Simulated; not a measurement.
A series of calculations on C2H7BN2

**1. Relaxation**

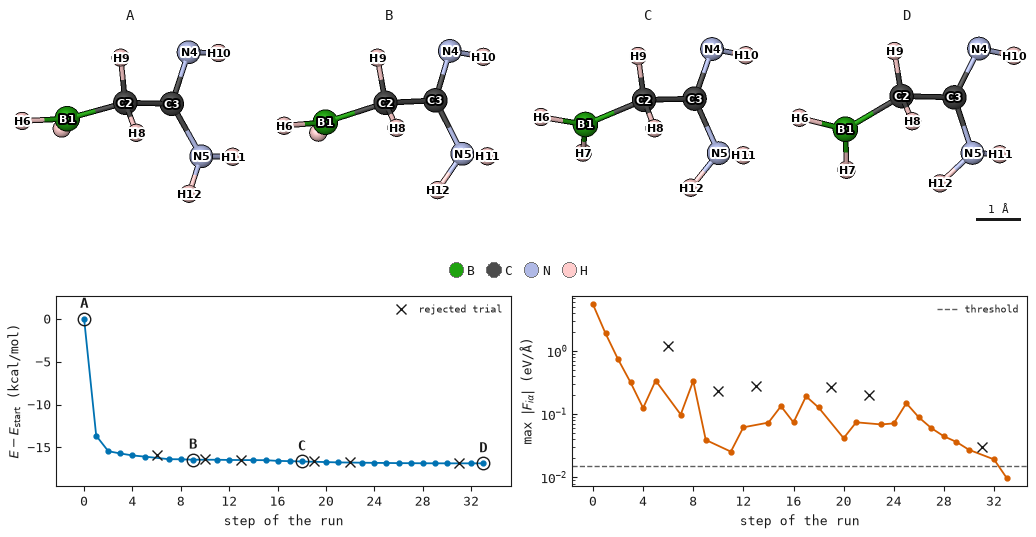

Frames of a relaxation of C2H7BN2, marked on the history of the run. A ball-and-stick model, seen at a tilt.

The run was meant to prepare an end point of a later path (torsion) calculation, from a guessed geometry; whether the relaxed structure still is that end point isn't judged here.

The calculation used an electronic-structure code, RKS PBE-D4/cc-pVDZ.

Input
```yaml
crystal:
  periodic: [false, false, false]
  atoms:
    - { symbol: B, position_ang: [-1.3164, 0.9926, 0.7104] }
    - { symbol: C, position_ang: [-0.1346, 0.0805, 1.015] }
    - { symbol: C, position_ang: [0.6298, -0.1863, -0.2401] }
    - { symbol: "N", position_ang: [1.7646, 0.5608, -0.508] }
    - { symbol: "N", position_ang: [0.2571, -1.2312, -1.1424] }
    - { symbol: H, position_ang: [-2.1013, 1.366, 1.5663] }
    - { symbol: H, position_ang: [-1.5315, 1.4412, -0.3928] }
    - { symbol: H, position_ang: [-0.4731, -0.8551, 1.4272] }
    - { symbol: H, position_ang: [0.5143, 0.5837, 1.8258] }
    - { symbol: H, position_ang: [2.2572, 0.4022, -1.3468] }
    - { symbol: H, position_ang: [0.7799, -1.4137, -1.9802] }
    - { symbol: H, position_ang: [-0.5689, -1.7959, -0.9004] }
basis:
  gaussian: { orbitals: cc-pVDZ }
hamiltonian:
  xc: pbe
  dispersion: d4
relax:
  f_tol: 0.015
  max_steps: 40
```

Run as
```bash
dft run input.yaml --threads 2 --pin off --max-ram 3072MiB --backend cpu --events-out ev --progress --plain --runs-dir out
```

### Describe the path.

The energy falls by 16.9 kcal/mol in 27 accepted moves (33 points after the start). Largest force component: 5.5 eV/Å at the start, 0.0099 eV/Å at the end. The line search rejected the trial steps at points 6, 10, 13, 19, 22, 31 of the run, counted from 0. H7 moves most after the best rigid fit: 1.08 Å. Largest moves by element: H 1.08 Å, N 0.44 Å, B 0.26 Å, C 0.21 Å. Some distances before and after: C3–N4 1.385 → 1.292 Å, N4–H10 0.986 → 1.039 Å, C2–H8 1.077 → 1.129 Å, C2–H9 1.154 → 1.107 Å. Among the angles between lasting bonds that change: B1–C2–H8 110.7° → 98.2°, B1–C2–C3 109.6° → 120.2°, C3–N4–H10 119.2° → 109.8°. Among other motions, groups turn about B1–C2 by about 25°, C2–C3 by about 25°. From step 0 to 9: H12 moves most (0.33 Å), energy −16.4 kcal/mol. From step 9 to 18: H7 moves most (0.50 Å), energy −0.21 kcal/mol. From step 18 to 33: H7 moves most (0.51 Å), energy −0.22 kcal/mol.

```
step  E − E(0), kcal/mol  largest force component, eV/Å      note
   0                0.00                         5.5256          
   1              -13.64                         1.9206          
   2              -15.45                         0.7466          
   3              -15.71                         0.3206          
   4              -15.94                         0.1261          
   5              -16.08                         0.3428          
   6              -15.85                         1.2074  rejected
   7              -16.38                         0.0993          
   8              -16.39                         0.3380          
   9              -16.44                         0.0393          
  10              -16.41                         0.2360  rejected
  11              -16.45                         0.0256          
  12              -16.47                         0.0623          
  14              -16.49                         0.0740          
  15              -16.49                         0.1346          
  16              -16.58                         0.0745          
  17              -16.61                         0.1932          
  18              -16.65                         0.1284          
  20              -16.72                         0.0419          
  21              -16.75                         0.0748          
  22              -16.73                         0.2003  rejected
  23              -16.79                         0.0692          
  25              -16.82                         0.1501          
  26              -16.84                         0.0896          
  27              -16.85                         0.0604          
  28              -16.85                         0.0449          
  29              -16.86                         0.0365          
  31              -16.86                         0.0300  rejected
  32              -16.86                         0.0193          
  33              -16.86                         0.0099
```

**2. Relaxation**

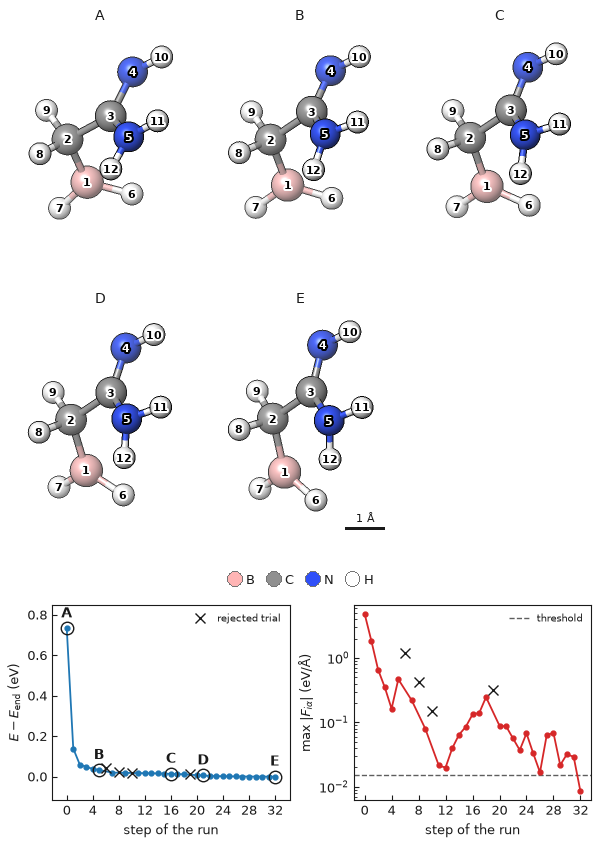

Frames of a relaxation of C2H7BN2, marked on the history of the run. The picture is a ball-and-stick view, seen from a free direction.

The run was meant to prepare an end point of a later path (torsion) calculation, from a guessed geometry; whether the relaxed structure still is that end point isn't judged here.

Theory: RKS PBE-D4/cc-pVDZ. Set-up: no spin polarisation; force threshold 0.015 eV/Å; at most 40 steps.

Question: Describe the path.

Answer: The largest move after the best rigid fit is that of H6, 1.06 Å. Largest moves by element: H 1.06 Å, N 0.43 Å, B 0.27 Å, C 0.21 Å. Near-neighbour distances that change, for instance: C3–N4 1.385 → 1.292 Å, N4–H10 0.986 → 1.039 Å, C2–H8 1.077 → 1.129 Å, C2–H9 1.154 → 1.107 Å. Bond angles that change, for instance: B1–C2–H8 110.7° → 98.1°, B1–C2–C3 109.6° → 120.2°, C3–N4–H10 119.2° → 109.9°. Among other motions, groups turn about B1–C2 by about 25°, C2–C3 by about 25°. Over 28 accepted moves (32 points after the start) the energy falls by 0.733 eV. Largest force component: 4.9 eV/Å at the start, 0.0085 eV/Å at the end. The line search rejected the trial steps at points 6, 8, 10, 19 of the run, counted from 0. The run took 69 s on 2 threads of Intel(R) Xeon(R) Platinum 8259CL CPU @ 2.50GHz (Skylake/Cascade Lake) (shared host), peak memory 0.16 GiB. From step 0 to 5: H12 moves most (0.17 Å), energy −0.700 eV. From step 5 to 16: H6 moves most (0.35 Å), energy −0.018 eV. From step 16 to 21: H6 moves most (0.34 Å), energy −0.008 eV. From step 21 to 32: H6 moves most (0.32 Å), energy −0.006 eV.

**3. Path**

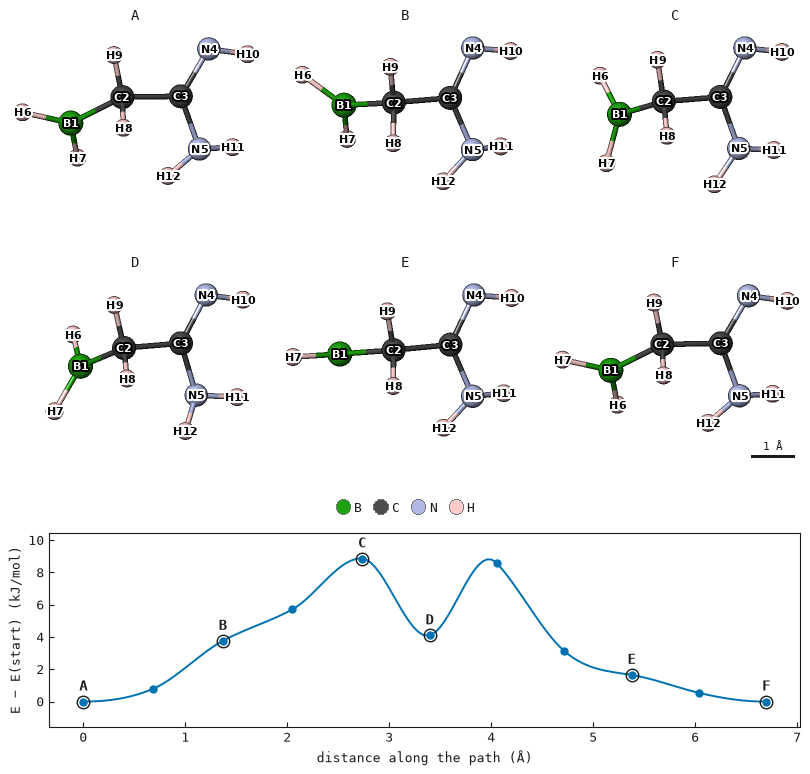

A search for the minimum-energy path of C$_{2}$H$_{7}$BN$_{2}$ by the nudged elastic band. Images are numbered from 0 (start) to 10 (end). Frames A to F are images 0, 2, 4, 5, 8, 10. Style: ball-and-stick. Shown at a tilt.

Computed with an electronic-structure code, RKS PBE-D4/cc-pVDZ. Settings: 9 movable images; climbing image; force threshold 0.03 eV/Å; iteration limit 60; starting path through a guess of the saddle point.

Question: Read off the barrier and say what moves.

Answer: The barrier is about 8.9 kJ/mol in both directions, with image 4 at the top; the ends have the same energy. The profile has 2 maxima (images 4, 6) with a dip at image 5 (+4.1 kJ/mol), so the process runs in steps. The path has more than one stage, and so few images may leave a stage unresolved. No bond forms or breaks between the ends. Among the angles between lasting bonds that change up to the highest image: B1–C2–C3 120.2° → 103.1°, B1–C2–H8 98.2° → 113.8°. The band converged in 22 iterations. The largest component of the band force went from 40 to 0.018 eV/Å. The climbing image converged on the top of the path. Its vibrational analysis gives one imaginary mode (321i cm⁻¹), as a transition state must have.
